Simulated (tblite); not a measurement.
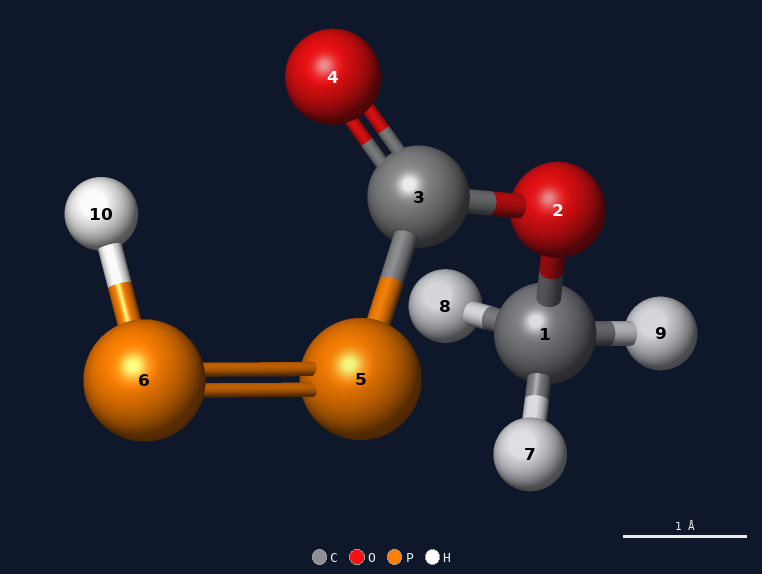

Orthographic view with a scale bar. Geometry: a distorted geometry made from a computed force field or distance geometry start structure, not a minimum.

Write Cartesian coordinates in Å in the frame of the picture: x to the right, y up, z towards the viewer, origin at the mean of the atomic positions.

```xyz
10
C2H4O2P2
C    1.10  -0.37  -1.43
O    1.21   0.64  -0.43
C    0.07   0.75   0.34
O   -0.62   1.72   0.47
P   -0.40  -0.74   1.28
P   -2.16  -0.75   2.56
H    0.98  -1.35  -0.97
H    0.29  -0.14  -2.12
H    2.04  -0.37  -1.99
H   -2.51   0.61   2.27
```

The GFN2-xTB geometry optimisation behind this (10 atoms in its input) took 0.45 s of wall time on one thread of Arm Neoverse V1, with a peak memory of 0.17 GiB. The host was shared with other jobs.
